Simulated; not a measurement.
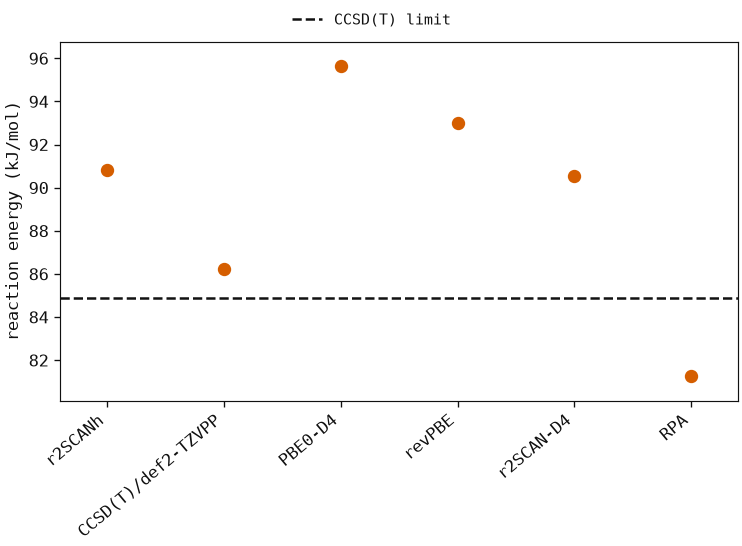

Electronic reaction energy of BH₂OF (OBF) + SiAsH₅ ([SiH3][AsH2]) → BAsH₃F (FB[AsH2]) + SiH₄O (O[SiH3]) (SMILES in brackets) at several levels (functionals in def2-TZVPP unless a basis is named), isolated molecules at PBE0-D4 triple-zeta geometries, minima by their frequencies, no zero-point or thermal terms. The line is frozen-core CCSD(T) at the basis limit (MP2 extrapolated from triple and quadruple zeta, plus CCSD(T) less MP2 in a smaller set). RPA holds a correlation term that converges slowly with the basis, so part of the distance to the limit is basis error. No dispersion term is added to r2SCANh and revPBE. The distance of CCSD(T)/def2-TZVPP to the limit includes basis error.

**Which level comes closest to the line (CCSD(T) limit), and which misses most?**

Closest CCSD(T)/def2-TZVPP (86.2 kJ/mol), against 84.9 kJ/mol; farthest PBE0-D4 (95.6 kJ/mol).

**What range do the values span, the line included?**

From 81.3 kJ/mol (RPA) to 95.6 kJ/mol (PBE0-D4).

Caveats: no scalar relativity up to krypton; outer-core shells are correlated without core-valence functions, which makes the correlated values less sure.
